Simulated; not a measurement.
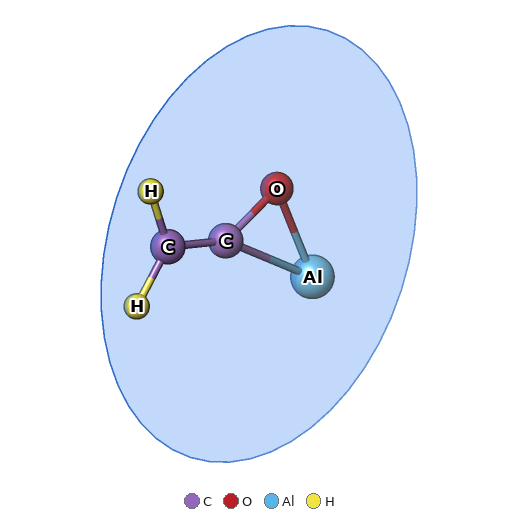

All proper rotation axes (lines) and mirror planes (discs) of the structure are drawn in. Atoms fade into the background with distance from the viewer. Charge 0, doublet. The computed structure is the end point of a PBE0-D4/def2-TZVP optimisation. No frequency run is at hand to confirm it as a minimum.

### Name the symmetry elements and the point group.

It has 1 mirror plane. Point group Cs. The group has 2 operations. The geometry is achiral, and symmetry allows a dipole moment.

Timing: the PBE0-D4/def2-TZVP run behind this (6 atoms in its input) needed 68 s of wall time on 2 threads of Arm Neoverse N1. The host was shared with other jobs. The program was a development build.
